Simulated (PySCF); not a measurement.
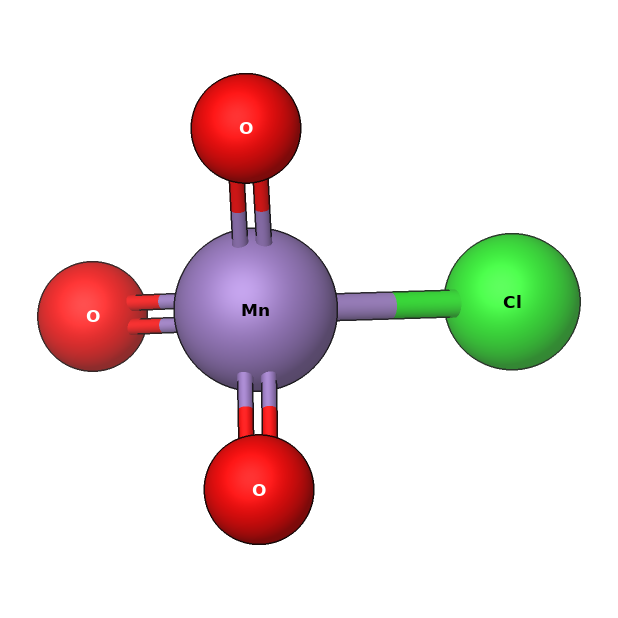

Double and triple bonds are drawn as two and three sticks.

Charge 0, singlet. Computed geometry: PBE0-D3(BJ)/def2-TZVP optimisation. No frequency run is at hand to confirm it as a minimum.

> Give the formula.

MnClO₃, 5 atoms: 1 manganese, 1 chlorine and 3 oxygen.

> Count the bonded pairs by element.

3 Mn–O, 1 Cl–Mn.

> Write the SMILES.

[O]=[Mn](=[O])(=[O])[Cl]

Run time: the PBE0-D3(BJ)/def2-TZVP geometry optimisation behind this (5 atoms in its input) needed 84 s of wall time on 2 threads of Intel Xeon Platinum 8488C, with a peak memory of 0.73 GiB. The host was shared, so the time is rough.
